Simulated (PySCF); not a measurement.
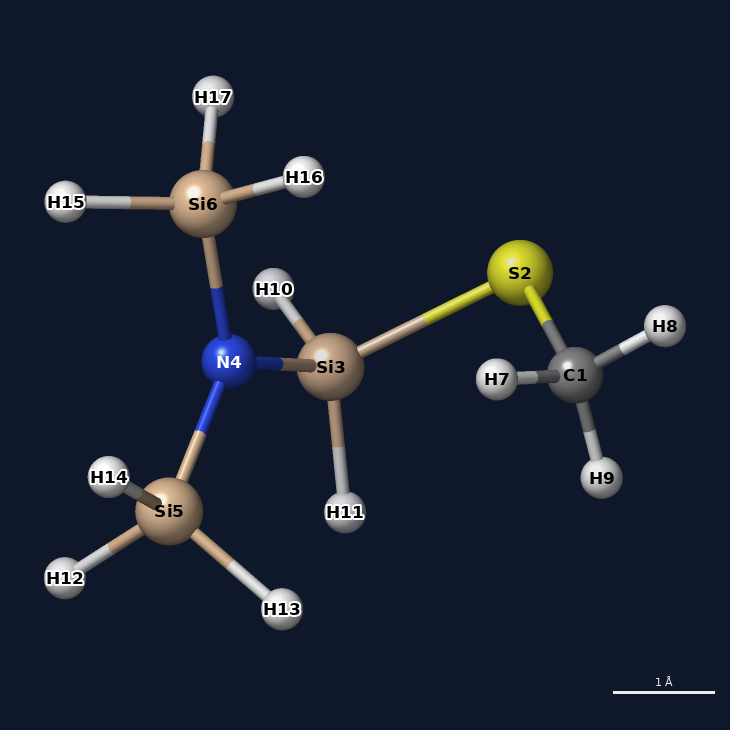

The atoms are numbered. The geometry was computed by an optimisation with PBE0-D3(BJ)/def2-SVP. No frequency run is at hand to confirm it as a minimum.

Estimate the angles S2–C1–H7, S2–C1–H8, S2–Si3–N4, S2–Si3–H10, S2–Si3–H11, Si3–N4–Si5, N4–Si5–H12, N4–Si5–H13, N4–Si5–H14, N4–Si6–H15, N4–Si6–H16, Si5–N4–Si6.

```csv
angle,degrees
S2–C1–H7,111.0
S2–C1–H8,106.8
S2–Si3–N4,110.1
S2–Si3–H10,104.4
S2–Si3–H11,112.4
Si3–N4–Si5,120.3
N4–Si5–H12,112.1
N4–Si5–H13,110.7
N4–Si5–H14,107.8
N4–Si6–H15,109.0
N4–Si6–H16,112.1
Si5–N4–Si6,121.6
```

The PBE0-D3(BJ)/def2-SVP geometry optimisation behind this (17 atoms in its input) needed 3.6 min of wall time on one thread (processor not recorded).
